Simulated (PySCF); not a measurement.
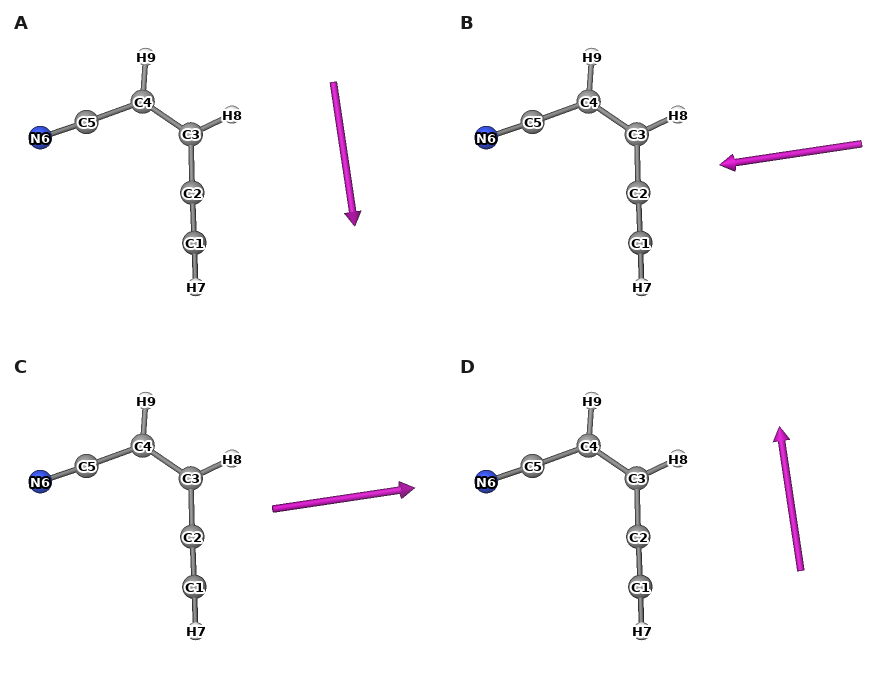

The same molecule four times, each with an arrow. The computed structure is the end point of a PBE0-D3(BJ)/def2-SVP optimisation. No frequency run is at hand to confirm it as a minimum. Level of theory: ωB97X-D/def2-SVPD, gas phase (PySCF 2.14.0).

Which arrow points along the dipole moment, from the negative to the positive end?

C. The dipole moment is 3.86 D; it points from the side of N6 to the side of H8 (the outermost atoms at the two ends).

Run time: the TDDFT wB97X-D/def2-SVPD run behind this (9 atoms in its input) needed 16 s on one thread of Intel Xeon Platinum 8259CL, with a peak memory of 0.63 GiB. The host was shared with other jobs.
